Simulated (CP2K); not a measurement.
# OH− (SMILES [OH-]): DFTB2

What is the energy change on altering one bond length of OH− at DFTB2? 

The results are computed with CP2K 2026.2.

## (1) The system as given

The species is OH− (2 atoms), meant as a singlet with charge -1. As SMILES, `[OH-]`. Geometry: relaxed at PBE0-D4/def2-TZVPD.

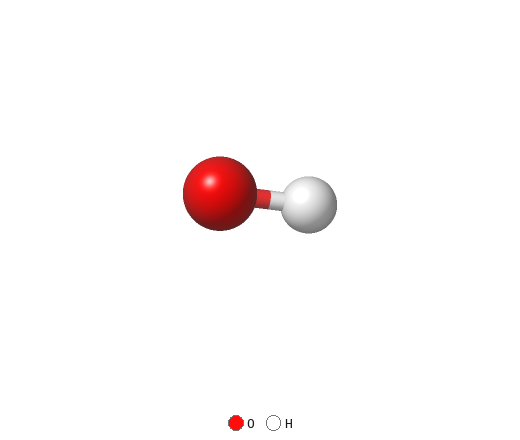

Viewed from a chosen angle; oxygen red, hydrogen white.

## (2) A single-point energy at DFTB2

Contents of qs.inp:

```
&GLOBAL
  PROJECT_NAME qs
  RUN_TYPE ENERGY
  PRINT_LEVEL MEDIUM
&END GLOBAL
&FORCE_EVAL
  METHOD Quickstep
  &DFT
    CHARGE -1
    &QS
      METHOD DFTB
      EPS_DEFAULT 1.0E-10
      &DFTB
        SELF_CONSISTENT T
        &PARAMETER
          PARAM_FILE_PATH DFTB/scc
          PARAM_FILE_NAME scc_parameter
          UFF_FORCE_FIELD uff_table
        &END PARAMETER
      &END DFTB
    &END QS
    &POISSON
      PERIODIC NONE
      POISSON_SOLVER ANALYTIC
    &END POISSON
    &SCF
      SCF_GUESS ATOMIC
      EPS_SCF 1.0E-07
      MAX_SCF 50
      &OT
        MINIMIZER DIIS
        PRECONDITIONER FULL_ALL
      &END OT
      &OUTER_SCF
        EPS_SCF 1.0E-07
        MAX_SCF 8
      &END OUTER_SCF
    &END SCF
    ! extra output
    &PRINT
      &MOMENTS
        PERIODIC F
        REFERENCE COM
        MAX_MOMENT 1
      &END MOMENTS
      &MO_CUBES
        NLUMO 3
        NHOMO -1
        WRITE_CUBE F
      &END MO_CUBES
      &HIRSHFELD OFF
      &END HIRSHFELD
    &END PRINT
  &END DFT
  &SUBSYS
    &CELL
      ABC 16.8 16.3 16.4
      PERIODIC NONE
    &END CELL
    &COORD
      UNIT bohr
      O      0.7781892    -0.2490659     0.4015668
      H     -0.7781892     0.2490659    -0.4015668
    &END COORD
    &TOPOLOGY
      &CENTER_COORDINATES
      &END CENTER_COORDINATES
    &END TOPOLOGY
  &END SUBSYS
&END FORCE_EVAL
```

The run is started by

```sh
$ OMP_NUM_THREADS=1 cp2k.psmp -i qs.inp > qs.out 2>&1
```

Standard output:

```text
CP2K| version string:                                       CP2K version 2026.2
[...]
 GLOBAL| Method name                                                        CP2K
[...]
 GLOBAL| Run type                                                         ENERGY
[...]
                             - Atoms:                                          2
[...]
                             - Spherical basis functions:                      5
[...]
 Number of electrons:                                                          8
[...]
     1 OT DIIS     0.15E+00    0.0     0.31744990        -3.3814664855 -3.38E+00
[...]
    10 OT DIIS     0.15E+00    0.0     1.5773E-09        -3.5890339381 -7.37E-14
  *** SCF run converged in    10 steps ***
[...]
 TB_DIPOLE| Moment [Debye]         -0.78174764       0.25020481      -0.40340305
 TB_DIPOLE| Derivative [a.u.]       0.00000000       0.00000000       0.00000000
 *** WARNING in qs_scf_post_tb.F:608 :: Printing of MO cube files not ***
 *** implemented for TB methods.                                      ***
 ENERGY| Total FORCE_EVAL ( QS ) energy [hartree]             -3.589033938140126
[...]
```

It took 0.32 s on 1 thread of Arm Neoverse V1, shared host.

## (3) The distorted shape, same level

Contents of molecule.inp:

```
&GLOBAL
  PROJECT_NAME molecule
  RUN_TYPE ENERGY
  PRINT_LEVEL MEDIUM
&END GLOBAL

&FORCE_EVAL
  METHOD QS
  &DFT
    CHARGE -1
    MULTIPLICITY 1
    # Quickstep
    &QS
      METHOD DFTB
      EPS_DEFAULT 1.0E-10
      &DFTB
        SELF_CONSISTENT T
        &PARAMETER
          PARAM_FILE_PATH DFTB/scc
          PARAM_FILE_NAME scc_parameter
          UFF_FORCE_FIELD uff_table
        &END PARAMETER
      &END DFTB
    &END QS
    # no periodic images
    &POISSON
      PERIODIC NONE
      POISSON_SOLVER ANALYTIC
    &END POISSON
    # SCF settings
    &SCF
      SCF_GUESS ATOMIC
      EPS_SCF 1.0E-07
      MAX_SCF 50
      &OT ON
        MINIMIZER DIIS
        PRECONDITIONER FULL_ALL
      &END OT
      &OUTER_SCF
        EPS_SCF 1.0E-07
        MAX_SCF 8
      &END OUTER_SCF
    &END SCF
    &PRINT
      &MOMENTS
        PERIODIC F
        REFERENCE COM
        MAX_MOMENT 1
      &END MOMENTS
      &MO_CUBES
        NLUMO 3
        NHOMO -1
        WRITE_CUBE F
      &END MO_CUBES
      &HIRSHFELD OFF
      &END HIRSHFELD
    &END PRINT
  &END DFT
  &SUBSYS
    &CELL
      ABC [angstrom] 17.2 16.4 16.6
      PERIODIC NONE
    &END CELL
    &COORD
      UNIT bohr
      O      1.5563406    -0.4981205     0.8031147
      H     -0.7781892     0.2490659    -0.4015668
    &END COORD
    &TOPOLOGY
      &CENTER_COORDINATES
      &END CENTER_COORDINATES
    &END TOPOLOGY
  &END SUBSYS
&END FORCE_EVAL
```

The run is started by

```sh
$ OMP_NUM_THREADS=1 cp2k.psmp molecule.inp > molecule.out
```

Standard output:

```text
CP2K| version string:                                       CP2K version 2026.2
[...]
 GLOBAL| Method name                                                        CP2K
[...]
 GLOBAL| Run type                                                         ENERGY
[...]
                             - Atoms:                                          2
[...]
                             - Spherical basis functions:                      5
[...]
 Number of electrons:                                                          8
[...]
     1 OT DIIS     0.15E+00    0.0     0.29558200        -3.4248708096 -3.42E+00
[...]
    14 OT DIIS     0.15E+00    0.0     0.00000002        -3.5529980658 -1.06E-13
  *** SCF run converged in    14 steps ***
[...]
 TB_DIPOLE| Moment [Debye]          0.59229222      -0.18956823       0.30563905
 TB_DIPOLE| Derivative [a.u.]       0.00000000       0.00000000       0.00000000
 *** WARNING in qs_scf_post_tb.F:608 :: Printing of MO cube files not ***
 *** implemented for TB methods.                                      ***
 ENERGY| Total FORCE_EVAL ( QS ) energy [hartree]             -3.552998065828652
[...]
```

It took 0.34 s on 1 thread of Arm Neoverse V1, shared host.

## (4) What came out

Level: DFTB2.

| quantity | value |
| --- | --- |
| first shape: total energy | -3.58903 Eh |
| distorted shape: total energy | -3.55300 Eh |
| energy change with the O1–H2 bond stretched from 0.964 to 1.445 Å | 0.981 eV |

With the O1–H2 bond stretched from 0.964 to 1.445 Å the energy rises by 0.98 eV (94.6 kJ/mol). The first shape isn't relaxed at this level, so the change isn't measured from a minimum.
